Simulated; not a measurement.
C2H10FNSi

```xyz
15

Si   -0.3392    1.6133    0.1828
N     0.2902   -0.3126    0.2976
C    -0.8499   -1.2178    0.4517
C     1.1069   -0.6570   -0.8676
H    -1.0234    1.0461   -1.0736
H    -1.6020    2.0282    0.8634
H     0.4839    2.6263   -0.5428
H     0.8614   -0.3318    1.1365
F     0.5822    1.7119    1.5912
H    -1.3724   -0.9903    1.3809
H    -1.5307   -1.0544   -0.3851
H    -0.5242   -2.2613    0.4606
H     0.5169   -0.4676   -1.7656
H     1.9948   -0.0251   -0.8894
H     1.4057   -1.7082   -0.8405
```

The product side of a reaction path; geometry: PBE0-D4/def2-TZVP.

Level of theory: RKS PBE0-D4/def2-TZVPP.

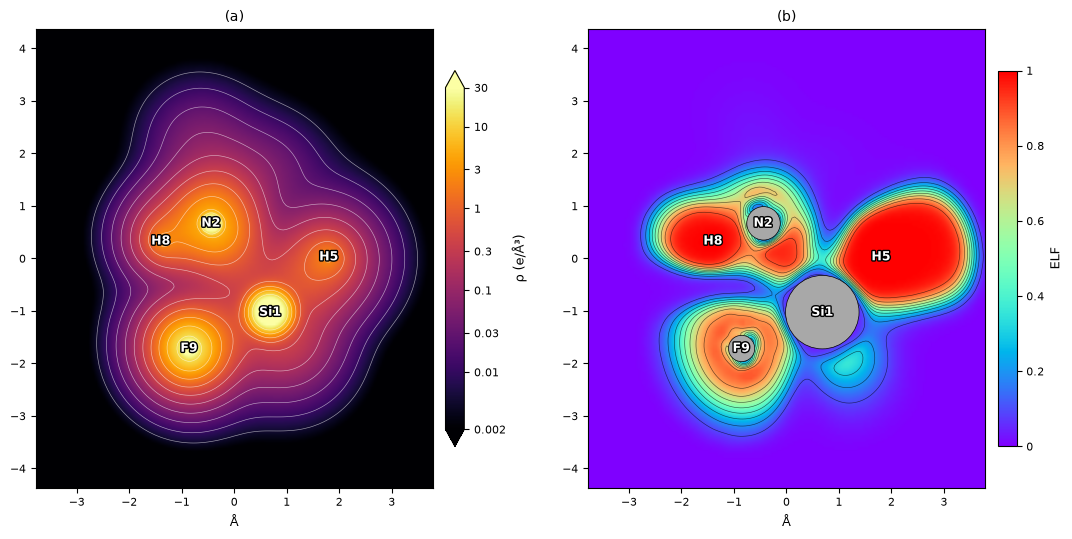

Figure 1. (a) electron density; (b) electron localisation function on the plane of atoms H5, Si1 and F9. Grey discs cover the atomic cores in the ELF map.

### What does the map show?

Atoms in the plane: Si, N, H and F. Si–F (1.69 Å): ρ is about 0.97 e/Å³ halfway; the ELF peaks at about 0.85 in the valence shell of F, 0.5 Å from its nucleus, and is about 0.55 at the midpoint. Si–N (2.03 Å): ρ is about 0.63 e/Å³ halfway, with its minimum of 0.49 e/Å³ about 0.8 Å from Si; the ELF peaks at about 0.95 between the atoms; a shared but strongly polarised pair. N–H (1.02 Å): the density is about 3 e/Å³ at the midpoint; the ELF climbs to about 1 towards the hydrogen, as it does in any bond to H: a covalent bond by its length. The ELF also peaks beside F9, away from the bonds: lone-pair regions.

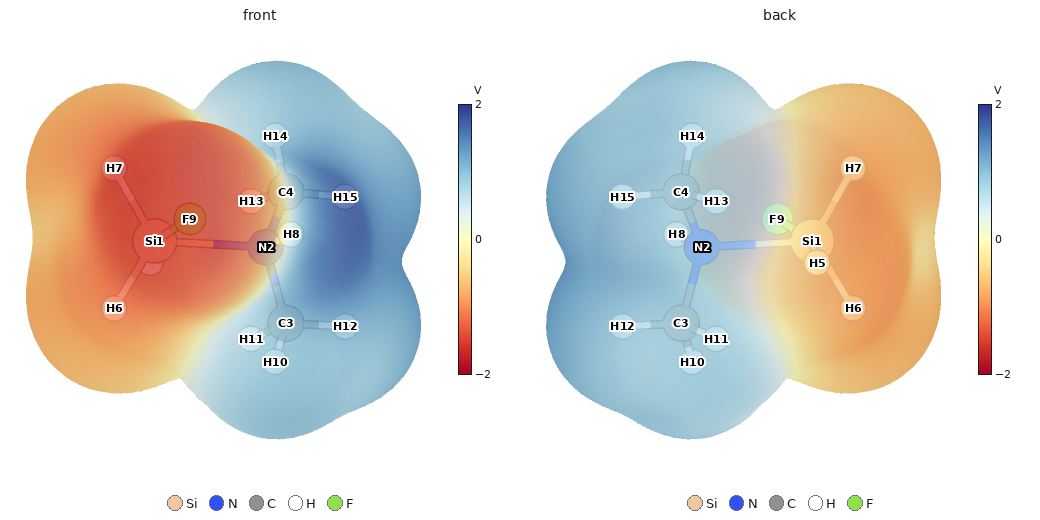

Figure 2. The molecular electrostatic potential painted on the density surface at 0.001 e/bohr³, seen from the front and from behind; red is negative and blue positive.

### Where is the surface potential most negative and most positive?

The most negative region (about −1.6 V) lies over F9, the most positive (about +1.8 V) over H8.

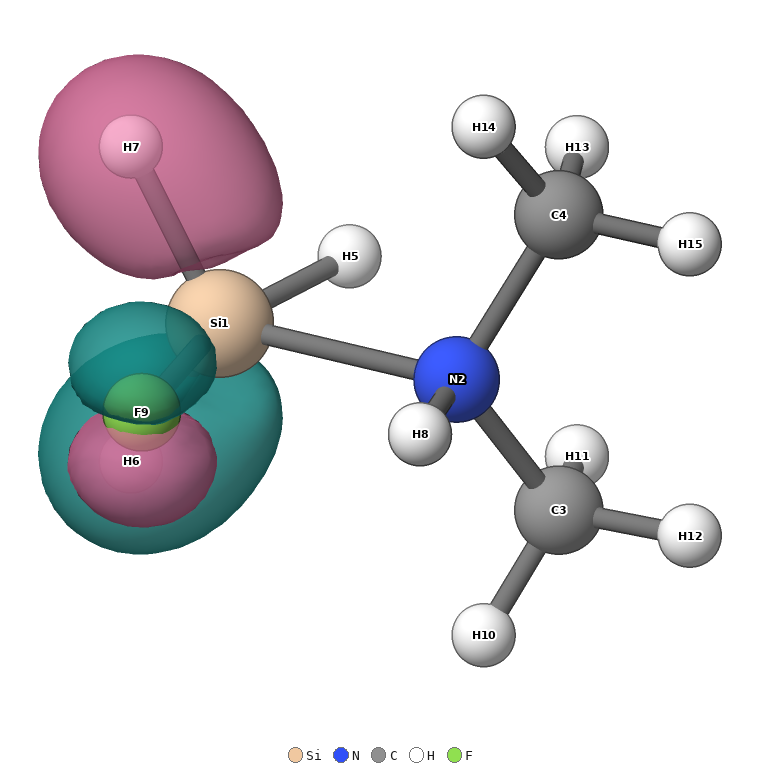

Figure 3. The HOMO−1 at ±0.2 Å⁻³ᐟ² (teal and pink are the two phases), seen at a tilt.

### Where does this orbital lie, and at what energy?

Its weight (Hirshfeld) is mainly on Si1 (about 30 %), F9 (about 20 %), H7 (about 20 %) and H6 (about 20 %). Its energy is −8.40 eV.

Run time: the PBE0-D4/def2-TZVPP run behind this (15 atoms in its input) needed 2 s of wall time on 8 threads of AMD EPYC 7B13. The command was `dft run in.yaml --threads 8 --pin off --events-out ev --progress --plain --max-ram 19148MiB`. The host was shared with other jobs. The program was a development build.
